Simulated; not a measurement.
# Local environments in liquid SrI2 from DFT dynamics (135 atoms)

Density of this cell: 4.01 g/cm³. The cell holds 135 atoms: 45 Sr and 90 I. Cell: a = 18.535 Å, b = 18.535 Å, c = 18.535 Å, α = 90.0°, β = 90.0°, γ = 90.0°. The starting structure: 135 atoms (45 Sr, 90 I) packed at random in a cube at 4.01 g/cm³ and pushed apart as soft spheres, cations and anions kept from their own kind; a start for melting by ab initio MD, not an equilibrated structure. The density is the measured one of the melt at 900 K (4.0065 g/cm³).

Method: Kohn-Sham DFT, PBE+D3(BJ), PAW (set soft_2, large core), plane waves (cutoff 420 eV, Γ point, fermi-dirac smearing of 0.078 eV), at the last frame of 3060 fs of DFT dynamics near 902 K.

The whole cell was solved; only parts of it are printed.

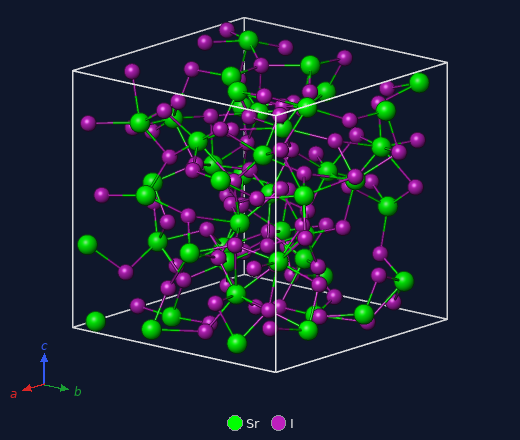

The whole cell (strontium green, iodine pink). Bonds to atoms that aren't drawn are left out. Some periodic images of atoms are drawn too.

Local excerpt of 22 atoms (numbers count through the whole input) about I76, which has 5 bonded neighbours where the commonest count for I is 3; x, y, z are measured from there.

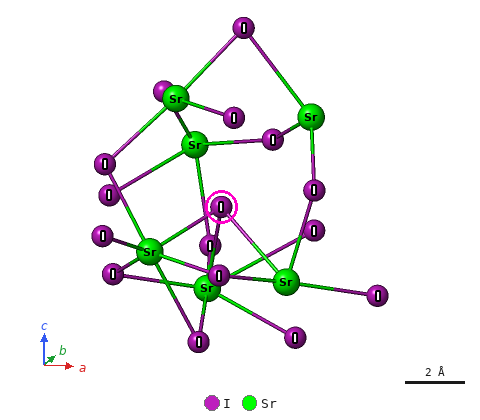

The atoms of the table, within 6.3 Å (arrows a, b, c point along x, y, z); some may hide others; the central atom is ringed.

| atom | x | y | z | distance (Å) | bonds | Löwdin charge (e) | Fx | Fy | Fz (eV/Å) |
| --- | --- | --- | --- | --- | --- | --- | --- | --- | --- |
| I76 | 0.00 | 0.00 | 0.00 | 0.00 | 5 | -0.65 | -0.36 | -0.26 | -0.61 |
| Sr44 | -1.80 | -2.48 | -1.15 | 3.27 | 7 | 1.58 | 1.07 | 0.07 | 0.26 |
| I46 | 0.94 | 2.92 | 1.79 | 3.55 | 3 | -0.65 | 0.30 | 0.36 | 0.83 |
| Sr22 | -0.94 | 1.40 | -3.25 | 3.66 | 7 | 1.60 | 0.30 | -0.13 | 0.08 |
| Sr15 | 2.77 | -1.40 | -2.15 | 3.78 | 8 | 1.59 | -0.09 | 1.68 | 0.98 |
| I48 | 3.70 | -1.16 | 1.10 | 4.03 | 3 | -0.66 | 0.28 | -0.51 | -0.18 |
| I57 | 1.05 | -3.65 | -1.53 | 4.10 | 2 | -0.66 | -0.15 | -1.46 | 0.28 |
| Sr6 | -1.34 | -0.96 | 3.94 | 4.27 | 7 | 1.59 | -0.15 | -0.26 | -0.64 |
| Sr45 | 2.96 | 0.87 | 3.18 | 4.43 | 7 | 1.57 | 0.15 | 0.71 | 0.26 |
| I99 | -3.55 | -2.03 | 1.71 | 4.44 | 3 | -0.65 | -0.06 | 0.87 | -0.38 |
| I105 | -3.68 | -0.68 | -2.47 | 4.49 | 4 | -0.65 | -1.30 | 0.55 | -0.63 |
| I63 | 2.16 | 3.79 | -1.53 | 4.62 | 3 | -0.66 | 0.52 | 0.06 | -0.10 |
| I129 | -0.35 | -1.51 | -4.45 | 4.71 | 4 | -0.67 | 0.14 | -0.55 | -0.07 |
| I74 | -2.85 | 2.55 | 3.30 | 5.05 | 3 | -0.68 | -0.19 | 0.12 | -0.10 |
| I97 | -1.71 | 4.23 | -2.42 | 5.16 | 2 | -0.67 | -0.23 | 0.23 | 0.40 |
| I87 | -4.71 | 2.22 | -0.41 | 5.22 | 4 | -0.64 | -0.74 | 0.53 | 0.12 |
| I131 | 1.47 | -3.27 | 3.97 | 5.35 | 4 | -0.66 | -0.08 | 0.55 | 0.36 |
| Sr14 | -2.42 | 4.74 | 0.97 | 5.41 | 7 | 1.58 | 0.46 | -0.01 | -0.56 |
| I51 | 2.22 | 1.42 | -4.77 | 5.45 | 4 | -0.66 | 0.01 | 0.20 | -0.01 |
| I72 | -2.69 | -5.09 | -0.08 | 5.76 | 3 | -0.69 | -0.55 | -1.31 | 0.16 |
| I62 | 5.47 | 0.45 | -2.85 | 6.19 | 4 | -0.65 | 0.23 | 0.43 | 0.03 |
| I94 | 0.60 | 0.66 | 6.21 | 6.27 | 5 | -0.65 | 0.14 | -0.01 | -0.31 |

The column of bonds counts only the pairs I-Sr within 4.43 Å; other neighbours, such as metal atoms beside each other in a compound, aren't counted, and periodic images can show an atom twice.

The surroundings of Sr19, which bears the longest force, nearest first, numbered as they follow in the input and with coordinates relative to it.

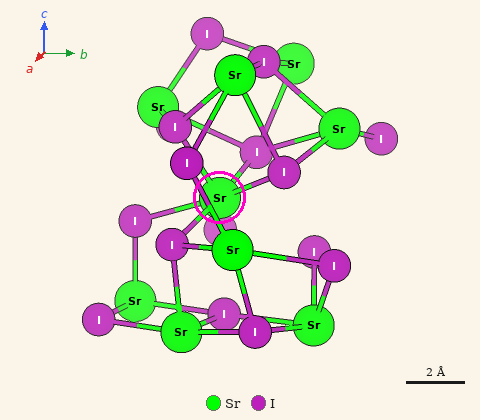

The atoms of the table, within 6.4 Å (arrows a, b, c point along x, y, z); some may hide others; the central atom is ringed.

| atom | x | y | z | distance (Å) | bonds | Löwdin charge (e) | Fx | Fy | Fz (eV/Å) |
| --- | --- | --- | --- | --- | --- | --- | --- | --- | --- |
| Sr19 | 0.00 | 0.00 | 0.00 | 0.00 | 7 | 1.57 | 1.74 | 0.13 | -0.91 |
| I135 | -2.54 | 0.79 | 1.11 | 2.89 | 4 | -0.65 | -1.27 | 0.31 | 0.76 |
| I65 | -0.09 | -3.00 | -0.96 | 3.15 | 3 | -0.65 | -0.62 | -0.25 | 0.71 |
| I107 | 1.19 | -1.34 | 2.71 | 3.25 | 3 | -0.64 | -0.22 | 0.00 | -0.24 |
| I83 | 3.11 | -1.08 | -1.04 | 3.46 | 3 | -0.64 | 0.39 | 0.53 | 0.51 |
| I121 | 1.95 | 2.64 | 1.42 | 3.57 | 5 | -0.65 | -0.09 | -0.26 | 0.38 |
| I92 | -1.04 | 3.12 | -2.01 | 3.86 | 3 | -0.68 | -0.16 | 0.33 | 0.24 |
| I127 | 0.47 | 0.24 | -4.01 | 4.04 | 4 | -0.64 | -1.57 | -0.15 | 0.84 |
| Sr24 | -1.87 | -2.54 | 2.71 | 4.16 | 7 | 1.58 | 0.40 | -0.12 | 0.01 |
| Sr33 | -0.72 | 4.07 | 2.47 | 4.81 | 7 | 1.56 | -0.04 | -0.45 | -0.15 |
| I81 | -0.79 | 1.39 | 4.71 | 4.97 | 4 | -0.64 | 0.18 | 0.56 | 0.06 |
| Sr7 | -0.78 | -3.13 | -3.94 | 5.09 | 6 | 1.59 | -0.48 | 0.23 | -0.43 |
| I95 | -4.62 | -0.89 | -2.14 | 5.17 | 3 | -0.66 | -0.68 | 0.04 | 0.16 |
| Sr35 | 3.23 | -0.73 | -4.10 | 5.27 | 7 | 1.54 | 1.26 | -0.69 | -0.46 |
| Sr43 | 1.41 | 3.58 | -4.07 | 5.60 | 8 | 1.58 | -0.20 | -0.04 | -0.43 |
| Sr13 | 5.38 | 1.50 | -0.65 | 5.62 | 7 | 1.58 | -0.08 | -0.37 | 0.65 |
| I86 | -4.91 | -2.63 | 1.41 | 5.74 | 3 | -0.67 | 0.00 | -0.21 | 0.15 |
| I78 | 3.05 | 4.63 | -1.57 | 5.76 | 4 | -0.66 | 0.33 | 0.70 | -0.07 |
| Sr36 | 2.96 | 1.11 | 5.01 | 5.92 | 7 | 1.59 | -0.04 | 0.13 | -0.70 |
| I49 | 5.47 | -0.10 | 2.37 | 5.97 | 4 | -0.68 | -0.04 | -0.18 | -0.12 |
| I118 | 2.23 | -3.84 | -3.99 | 5.97 | 3 | -0.64 | 0.45 | -0.45 | -0.33 |
| Sr17 | -4.49 | 1.72 | 3.87 | 6.18 | 7 | 1.57 | 0.83 | 0.03 | 0.71 |
| I114 | -3.62 | -1.15 | 5.00 | 6.28 | 4 | -0.64 | -0.45 | -0.26 | 0.12 |
| I126 | -3.56 | 4.99 | 1.55 | 6.32 | 4 | -0.66 | 0.31 | 0.18 | -0.47 |
| I64 | 4.75 | 2.17 | -3.65 | 6.37 | 4 | -0.61 | 0.16 | -0.45 | -0.76 |

The column of bonds counts only the pairs I-Sr within 4.43 Å; other neighbours, such as metal atoms beside each other in a compound, aren't counted, and periodic images can show an atom twice.

The surroundings of I64, whose charge lies farthest from its element's mean, nearest first, numbered as they follow in the input and with coordinates relative to it.

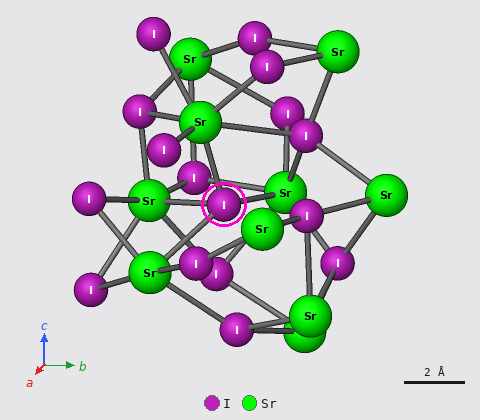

The atoms of the table, within 6.5 Å (arrows a, b, c point along x, y, z); some may hide others; the central atom is ringed.

| atom | x | y | z | distance (Å) | bonds | Löwdin charge (e) | Fx | Fy | Fz (eV/Å) |
| --- | --- | --- | --- | --- | --- | --- | --- | --- | --- |
| I64 | 0.00 | 0.00 | 0.00 | 0.00 | 4 | -0.61 | 0.16 | -0.45 | -0.76 |
| Sr13 | 0.63 | -0.67 | 3.01 | 3.14 | 7 | 1.58 | -0.08 | -0.37 | 0.65 |
| Sr35 | -1.52 | -2.90 | -0.44 | 3.30 | 7 | 1.54 | 1.26 | -0.69 | -0.46 |
| Sr14 | 2.29 | -2.05 | -1.87 | 3.61 | 7 | 1.58 | 0.46 | -0.01 | -0.56 |
| I78 | -1.70 | 2.46 | 2.08 | 3.65 | 4 | -0.66 | 0.33 | 0.70 | -0.07 |
| Sr43 | -3.34 | 1.41 | -0.41 | 3.65 | 8 | 1.58 | -0.20 | -0.04 | -0.43 |
| I130 | 2.37 | 3.36 | 0.45 | 4.14 | 3 | -0.67 | -0.58 | 0.01 | -0.36 |
| I113 | 1.05 | 0.67 | -4.05 | 4.24 | 3 | -0.68 | -0.04 | -0.02 | 0.09 |
| I91 | -2.80 | -0.86 | -3.25 | 4.37 | 4 | -0.67 | 0.49 | 0.39 | -0.42 |
| I133 | -1.21 | 3.66 | -2.18 | 4.42 | 4 | -0.67 | 0.01 | 0.16 | 0.35 |
| I83 | -1.64 | -3.24 | 2.61 | 4.48 | 3 | -0.64 | 0.39 | 0.53 | 0.51 |
| I74 | 1.86 | -4.24 | 0.46 | 4.66 | 3 | -0.68 | -0.19 | 0.12 | -0.10 |
| I127 | -4.28 | -1.93 | -0.35 | 4.70 | 4 | -0.64 | -1.57 | -0.15 | 0.84 |
| I122 | 4.80 | 0.06 | -0.74 | 4.86 | 3 | -0.67 | -0.14 | -0.97 | -1.10 |
| I90 | 3.86 | -1.24 | 2.88 | 4.97 | 2 | -0.69 | 0.12 | 0.01 | 0.28 |
| Sr1 | 2.21 | 3.45 | -3.10 | 5.14 | 6 | 1.59 | 0.26 | 0.09 | 0.21 |
| I112 | 1.04 | 1.71 | 5.20 | 5.57 | 3 | -0.67 | 0.29 | -0.40 | 0.28 |
| Sr4 | -0.23 | 5.55 | 0.58 | 5.59 | 7 | 1.59 | 0.50 | -0.21 | 0.15 |
| I87 | 0.00 | -4.58 | -3.25 | 5.61 | 4 | -0.64 | -0.74 | 0.53 | 0.12 |
| I121 | -2.80 | 0.47 | 5.07 | 5.82 | 5 | -0.65 | -0.09 | -0.26 | 0.38 |
| Sr21 | -2.37 | 2.28 | -4.96 | 5.95 | 7 | 1.57 | 0.31 | 0.58 | 0.72 |
| Sr5 | 5.38 | 2.47 | 0.75 | 5.97 | 6 | 1.58 | 0.35 | 1.41 | 0.93 |
| I92 | -5.79 | 0.96 | 1.65 | 6.10 | 3 | -0.68 | -0.16 | 0.33 | 0.24 |
| Sr19 | -4.75 | -2.17 | 3.65 | 6.37 | 7 | 1.57 | 1.74 | 0.13 | -0.91 |
| Sr28 | -1.37 | 3.64 | 5.18 | 6.48 | 7 | 1.57 | 0.05 | 0.00 | 0.14 |
| I49 | 0.72 | -2.27 | 6.03 | 6.48 | 4 | -0.68 | -0.04 | -0.18 | -0.12 |

The column of bonds counts only the pairs I-Sr within 4.43 Å; other neighbours, such as metal atoms beside each other in a compound, aren't counted, and periodic images can show an atom twice.

A closer look about I81, picked at random: 22 atoms, nearest first, numbered in the order of the input, with positions taken from that point.

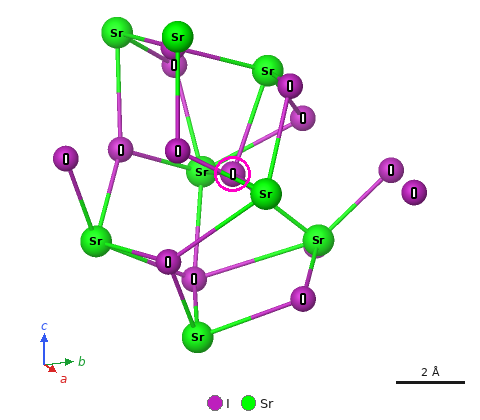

The atoms of the table, within 6.3 Å (arrows a, b, c point along x, y, z); some may hide others; the central atom is ringed.

| atom | x | y | z | distance (Å) | bonds | Löwdin charge (e) | Fx | Fy | Fz (eV/Å) |
| --- | --- | --- | --- | --- | --- | --- | --- | --- | --- |
| I81 | 0.00 | 0.00 | 0.00 | 0.00 | 4 | -0.64 | 0.18 | 0.56 | 0.06 |
| Sr16 | -0.63 | 1.33 | 2.91 | 3.26 | 5 | 1.60 | -0.68 | 0.14 | -0.19 |
| Sr33 | 0.07 | 2.68 | -2.24 | 3.50 | 7 | 1.56 | -0.04 | -0.45 | -0.15 |
| Sr36 | 3.75 | -0.27 | 0.30 | 3.77 | 7 | 1.59 | -0.04 | 0.13 | -0.70 |
| Sr17 | -3.70 | 0.33 | -0.83 | 3.81 | 7 | 1.57 | 0.83 | 0.03 | 0.71 |
| I114 | -2.83 | -2.54 | 0.29 | 3.82 | 4 | -0.64 | -0.45 | -0.26 | 0.12 |
| I107 | 1.98 | -2.73 | -2.00 | 3.92 | 3 | -0.64 | -0.22 | 0.00 | -0.24 |
| I135 | -1.75 | -0.60 | -3.60 | 4.05 | 4 | -0.65 | -1.27 | 0.31 | 0.76 |
| I55 | 2.42 | 0.96 | 3.19 | 4.12 | 4 | -0.64 | 0.44 | -0.25 | -0.69 |
| I125 | -2.63 | 3.14 | 0.82 | 4.18 | 4 | -0.63 | -0.37 | -0.59 | 0.35 |
| I73 | -0.34 | -1.76 | 3.96 | 4.35 | 3 | -0.66 | -0.24 | -0.03 | 0.04 |
| I121 | 2.74 | 1.25 | -3.29 | 4.46 | 5 | -0.65 | -0.09 | -0.26 | 0.38 |
| Sr24 | -1.08 | -3.93 | -1.99 | 4.54 | 7 | 1.58 | 0.40 | -0.12 | 0.01 |
| I124 | 3.24 | -2.88 | 1.72 | 4.66 | 2 | -0.65 | 0.02 | -0.46 | 0.81 |
| I101 | 0.48 | 4.83 | -0.17 | 4.86 | 3 | -0.66 | 0.57 | 0.66 | 0.23 |
| Sr19 | 0.79 | -1.39 | -4.71 | 4.97 | 7 | 1.57 | 1.74 | 0.13 | -0.91 |
| I80 | -0.23 | -5.19 | 0.86 | 5.26 | 3 | -0.67 | -0.28 | -0.60 | 0.01 |
| I126 | -2.76 | 3.60 | -3.16 | 5.53 | 4 | -0.66 | 0.31 | 0.18 | -0.47 |
| I77 | -5.26 | 0.02 | 2.10 | 5.66 | 3 | -0.64 | 0.21 | 0.00 | -0.49 |
| Sr41 | -3.66 | -2.35 | 3.67 | 5.69 | 7 | 1.57 | -0.35 | -0.27 | 0.32 |
| I117 | 4.39 | 4.18 | 0.12 | 6.06 | 3 | -0.65 | 0.38 | -0.06 | 0.00 |
| Sr23 | 2.66 | -2.68 | 5.07 | 6.33 | 6 | 1.59 | 0.05 | -0.19 | -0.44 |

The column of bonds counts only the pairs I-Sr within 4.43 Å; other neighbours, such as metal atoms beside each other in a compound, aren't counted, and periodic images can show an atom twice.

Neighbours are counted within 4.43 Å (I-Sr), the cutoffs taken from the dynamics.

Length of the force by element and coordination:

| element | coordination | atoms | mean length of the force (eV/Å) | spread | least | most |
| --- | --- | --- | --- | --- | --- | --- |
| I | all | 90 | 0.715 | 0.381 | 0.0956 | 1.92 |
| I | 2 | 9 | 0.671 | 0.371 | 0.231 | 1.50 |
| I | 3 | 44 | 0.692 | 0.340 | 0.0957 | 1.47 |
| I | 4 | 32 | 0.753 | 0.420 | 0.196 | 1.92 |
| I | 5 | 5 | 0.750 | 0.444 | 0.336 | 1.60 |
| Sr | all | 45 | 0.747 | 0.449 | 0.148 | 1.97 |
| Sr | 5 | 3 | 0.593 | 0.0882 | 0.517 | 0.717 |
| Sr | 6 | 9 | 0.609 | 0.419 | 0.221 | 1.72 |
| Sr | 7 | 30 | 0.787 | 0.427 | 0.148 | 1.97 |
| Sr | 8 | 3 | 0.910 | 0.737 | 0.306 | 1.95 |

Löwdin charges by element and coordination (they lack the spilled electrons, 0.089 e an atom on average):

| element | coordination | atoms | mean charge (e) | spread | least | most |
| --- | --- | --- | --- | --- | --- | --- |
| I | all | 90 | -0.656 | 0.0168 | -0.694 | -0.615 |
| I | 2 | 9 | -0.665 | 0.0162 | -0.694 | -0.642 |
| I | 3 | 44 | -0.657 | 0.018 | -0.694 | -0.620 |
| I | 4 | 32 | -0.653 | 0.0154 | -0.675 | -0.615 |
| I | 5 | 5 | -0.654 | - | -0.661 | -0.651 |
| Sr | all | 45 | 1.58 | 0.0139 | 1.54 | 1.61 |
| Sr | 5 | 3 | 1.59 | 0.0178 | 1.56 | 1.60 |
| Sr | 6 | 9 | 1.59 | - | 1.58 | 1.60 |
| Sr | 7 | 30 | 1.58 | 0.014 | 1.54 | 1.61 |
| Sr | 8 | 3 | 1.58 | - | 1.57 | 1.59 |

Only the Γ point is sampled, in a cell whose shortest periodic width is 19 Å. The Löwdin charges lack the electrons that the projection spills, 0.089 e an atom on average.

Cost of the run (SCF and DOS, PBE+D3(BJ), SrI2, 135 atoms, k-mesh 1×1×1, cutoff 420 eV): 4.3 s of wall time on 1 × NVIDIA GB200 with 32 threads of Arm Neoverse V2, shared host.

[Hosts, paths, dates, database ids (printed as entryN), source tags and the programs' standing remarks are cut or masked in the printed files.]
